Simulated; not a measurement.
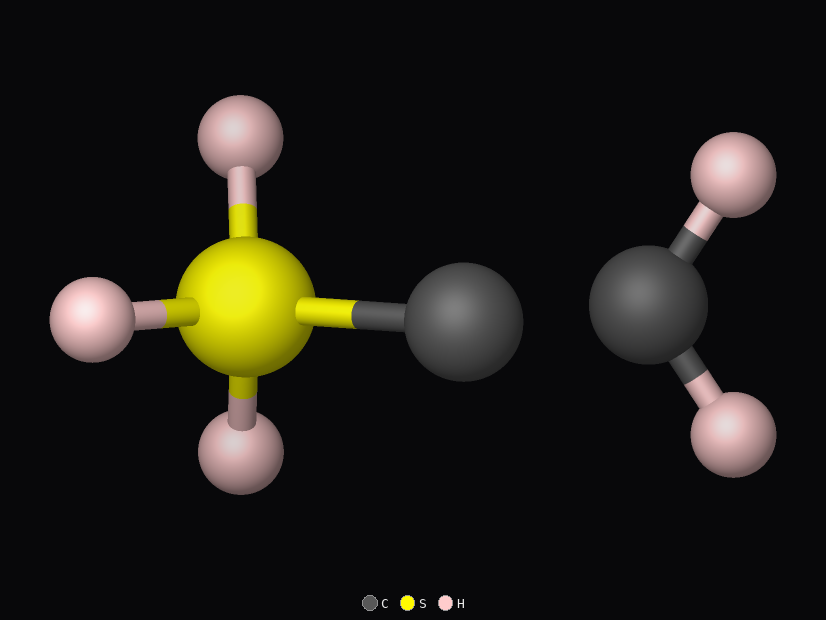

The structure as it stands in the input.

Input file:

```yaml
crystal:
  periodic: [false, false, false]
  atoms:
    - {symbol: C, position_ang: [-1.021796, 0.929592, -0.691647]}
    - {symbol: S, position_ang: [0.773283, -0.783603, 0.655689]}
    - {symbol: C, position_ang: [0.554376, 0.237356, -0.850081]}
    - {symbol: H, position_ang: [-1.744565, 0.573364, -1.427148]}
    - {symbol: H, position_ang: [-1.025417, 2.012110, -0.555309]}
    - {symbol: H, position_ang: [0.684147, -0.004469, 1.766817]}
    - {symbol: H, position_ang: [1.999412, -1.369864, 0.605614]}
    - {symbol: H, position_ang: [-0.190003, -1.741814, 0.714944]}
basis:
  gaussian: {orbitals: def2-SVPD}
total_charge: -1
hamiltonian: {xc: pbe, dispersion: d4}
relax: {f_tol: 0.03, max_steps: 250}
```

Command:

```sh
dft run in.yaml --threads 2 --pin off --events-out ev --progress --plain --max-ram 4352MiB
```

Result (its end):

```
mean field -12976.16277686 eV, -476.8651864905 hartree, gradient 1.5e-5 eV, S^2 0.000000; 1 other end points of the search recorded, 0 dependent functions left out
the calculation of the forces begins
reference -12976.16282793 eV, -476.8651883673 hartree; 17, 17 occupied and 90, 90 virtual orbitals, 928 factors
Total energy: -12976.30391280 eV, -476.8703731407 hartree
Atom 0 at    -0.992149     1.203718    -1.364302 Å, force    -0.011267    -0.017450     0.000106 eV/Å
Atom 1 at     0.439791    -0.112076     0.432511 Å, force     0.014965     0.001364     0.007050 eV/Å
Atom 2 at     0.169874     1.330764    -0.661945 Å, force    -0.003923     0.016183    -0.007571 eV/Å
Atom 3 at    -1.724548     0.357152    -1.325388 Å, force     0.003151     0.008220    -0.001332 eV/Å
Atom 4 at    -1.279576     2.011463    -2.066774 Å, force     0.012575    -0.004376     0.010203 eV/Å
Atom 5 at     1.004881    -2.890356     2.344957 Å, force    -0.004009     0.004975    -0.005201 eV/Å
Atom 6 at     1.627091     0.266239     0.990400 Å, force    -0.014615    -0.004352    -0.008223 eV/Å
Atom 7 at     0.784073    -2.314231     1.869420 Å, force     0.003124    -0.004565     0.004968 eV/Å
Dipole moment:    -0.014371    -0.420085     0.249792 e Å
```

Cost: the calculation behind this (8 atoms in its input) needed 63 s of wall time on 2 threads of Arm Neoverse V1. The host was shared, so the time is rough. The program was a development build.
